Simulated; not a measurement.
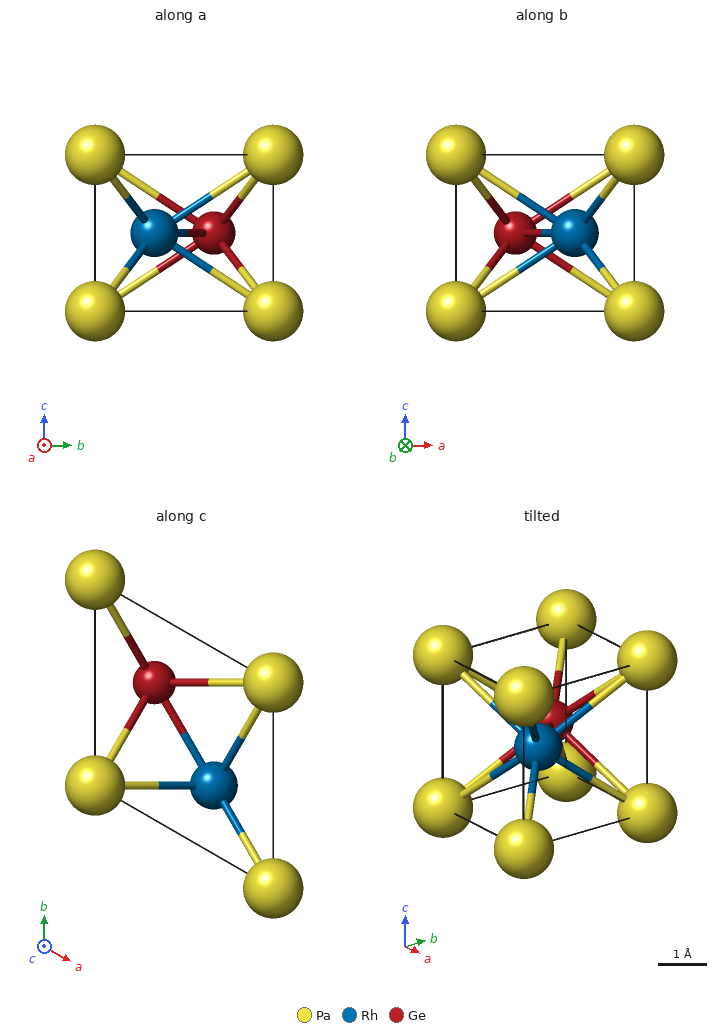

Ball-and-stick representation of a periodic structure, projected along the a axis, along the b axis, along the c axis and slightly off an axis. The lines enclose the conventional unit cell; boundary atoms appear with their images.

Lattice parameters: a = 4.2931 Å, b = 4.2931 Å, c = 3.2621 Å, α = 90.000°, β = 90.000°, γ = 120.000°.

### Set out the cell and atoms as a CIF in P1 with every atom of the cell.

```cif
data_structure
_symmetry_space_group_name_H-M 'P 1'
_symmetry_Int_Tables_number 1
_cell_length_a 4.2931
_cell_length_b 4.2931
_cell_length_c 3.2621
_cell_angle_alpha 90.000
_cell_angle_beta 90.000
_cell_angle_gamma 120.000
_cell_volume 52.07
loop_
_atom_site_label
_atom_site_type_symbol
_atom_site_fract_x
_atom_site_fract_y
_atom_site_fract_z
_atom_site_occupancy
Pa1 Pa 0.0000 0.0000 0.0000 1
Rh1 Rh 0.6667 0.3333 0.5000 1
Ge1 Ge 0.3333 0.6667 0.5000 1
```

The initial geometry was a structure type filled with these elements by a generator (whether the compound takes this form wasn't checked). It was relaxed at fixed volume with DFT LDA, scalar-relativistic, plane waves, PAW.

At this level of theory the cell isn't at rest (compressed, at 7 GPa), so its distances can differ from those at equilibrium, the more so the softer the solid.

Run time: the LDA fixed-volume relaxation behind this (3 atoms in its input) took 48 s on 4 threads (processor not recorded). Command: `dft run input.yaml --threads 4 --pin off --max-ram 4096MiB --backend cpu --events-out ev --progress --plain --runs-dir out`. The program was a development build.
